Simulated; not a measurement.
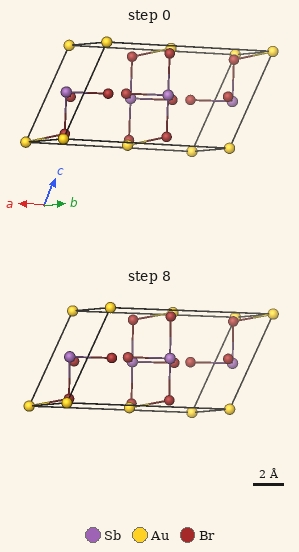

The structure of solid SbAuBr4 (built on the CaPbI4-12 type type) before (top) and after (bottom) a relaxation, at one scale.

Style: ball-and-stick. Shown: the conventional cell (2 times the calculation's cell), from a free direction. Lengths and directions refer to the drawn axes.

All numbers below come from DFT, r2SCAN+rVV10, plane waves, PAW. (plane-wave cutoff 500 eV; k-point mesh 6 × 6 × 4; occupations fermi dirac; smearing width 0.03 eV; no spin polarisation; cell and atoms relaxed; force threshold 0.01 eV/Å; at most 120 steps)

What changed between the two?

Over 6 accepted moves (8 points after the start) the energy falls by 37.5 meV per cell of the calculation. The largest force component goes from 0.23 to 0.002 eV/Å. Pressure: 0.47 GPa at the start and 0.00 GPa at the end. At 2 points the geometry stayed and the basis and grid were re-selected for the new cell (energy shift of 1.0 meV per cell of the calculation at most each time). The largest moves relative to the cell, 0.12 Å, are those of Br atoms. Sb and Au stay in place. The volume changes by −3.9 %, with a 14.277 → 13.992 Å (−2.0 %), b 4.008 → 4.025 Å (+0.4 %), c 7.632 → 7.543 Å (−1.2 %), β 119.2° → 120.5°. Some distances before and after: Au–Br 2.699 → 2.742 Å, Br–Sb 2.825 → 2.833 Å. Bond angles that change, for instance: Sb–Br–Au 103.0° → 100.6°. The space group stays C2/m (No. 12). The run took 3.3 min on 2 threads of Intel(R) Xeon(R) Platinum 8488C (Sapphire Rapids) (shared host), peak memory 1.4 GiB.
